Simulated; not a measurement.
GeHOP (SMILES [O]1[PH]#[Ge]1)

Input file:

```
crystal:
  periodic: [false, false, false]
  atoms:
    - {symbol: Ge, position_ang: [1.009236, 0.034143, -0.865483]}
    - {symbol: O, position_ang: [0.219112, 1.380428, 0.031614]}
    - {symbol: P, position_ang: [-1.183728, 0.800811, -0.846172]}
    - {symbol: H, position_ang: [-1.638190, -0.187180, 0.104361]}
basis:
  gaussian: {orbitals: def2-TZVPD}
hamiltonian: {xc: pbe0}
output: {forces: true, orbitals: {seedname: orbitals}}
```

Command:

```sh
dft run input.yaml --threads 1 --pin off --max-ram 2610MiB --events-out events.jsonl --progress --plain --runs-dir runs
```

Geometry: PBE0-D3(BJ)/def2-SVP.

All numbers below come from an electronic-structure code, isolated molecule in a Gaussian basis; Kohn-Sham density functional theory, functional PBE0.

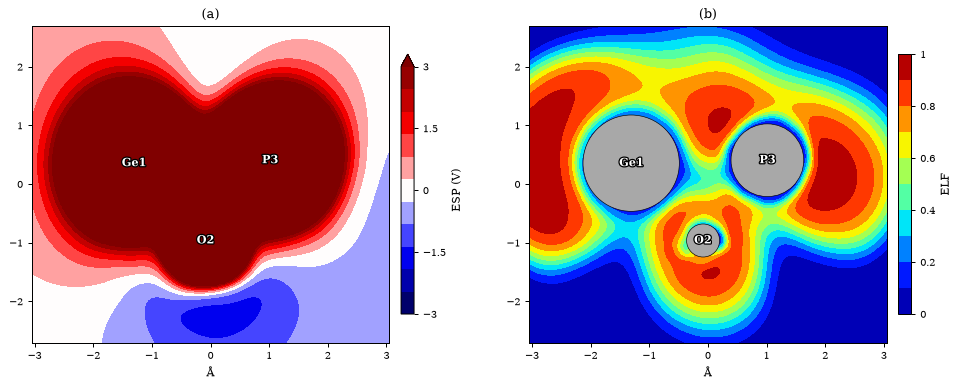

Figure 1. (a) electrostatic potential; (b) ELF on the plane of atoms O2, Ge1 and P3. Grey discs cover the atomic cores in the ELF map.

What do the fields say about this system?

Answer.
- The section cuts through Ge, O and P sites.
- P–O (1.75 Å): the ELF peaks at about 0.80 between the atoms (a polar covalent bond).
- Ge–O (1.80 Å): the ELF peaks at about 0.80 in the valence shell of O, 0.6 Å from its nucleus, and is about 0.30 at the midpoint.
- Ge–P (2.32 Å): the ELF peaks at about 0.60 in the valence shell of P, 1.0 Å from its nucleus, and is about 0.55 at the midpoint.
- The ELF also peaks beside O2 and P3, away from the bonds: lone-pair regions.
- In this plane, outside the dense part of the molecule, the potential is most negative (−1.6 V) near O2.

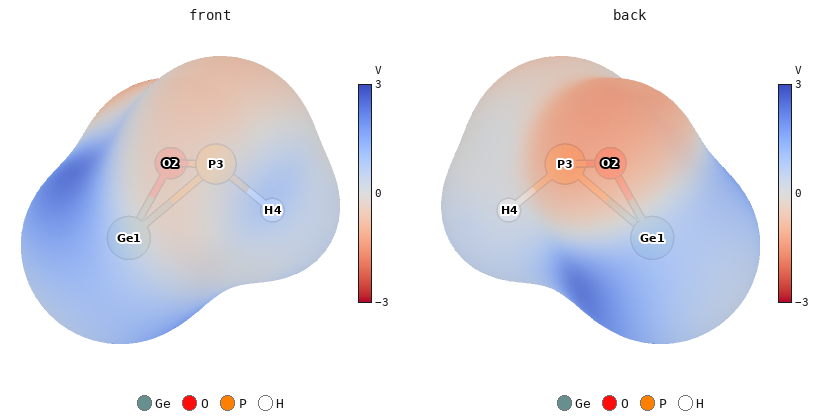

Figure 2. The molecular electrostatic potential painted on the density surface at 0.002 e/bohr³, seen from the front and from behind; the colour scale runs from red (negative) to blue (positive).

Which sites attract a positive test charge, and which a negative one?

Answer. A positive charge is drawn to the negative regions and a negative charge to the positive ones. The most negative region (about −1.4 V) lies over O2, the most positive (about +2.3 V) over Ge1. O2 is a likely acceptor of a hydrogen bond.

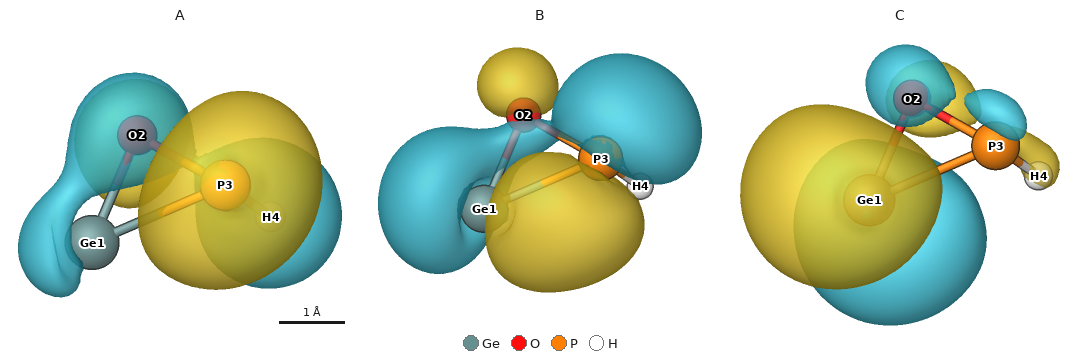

Figure 3. Three frontier orbitals at ±0.08 Å⁻³ᐟ² (yellow and cyan are the two phases), in no order.

Which picture is the HOMO−1, the HOMO and the LUMO?

Answer. A is the HOMO−1 (−7.72 eV). Its weight (Hirshfeld) is mainly on P3 (about 50 %), O2 (about 25 %), H4 (about 15 %) and Ge1 (about 10 %). B is the HOMO (−6.55 eV). Its weight (Hirshfeld) is mainly on P3 (about 50 %), Ge1 (about 35 %) and O2 (about 10 %). C is the LUMO (−2.72 eV). By Hirshfeld shares it lies mainly on Ge1 (about 85 %) and O2 (about 10 %).

What is the HOMO–LUMO gap?

Answer. 3.83 eV between the orbital energies.

The run behind this (4 atoms in its input) took 5.7 s on one thread of Arm Neoverse V1. The host was shared, so the time is rough. The program was a development build.
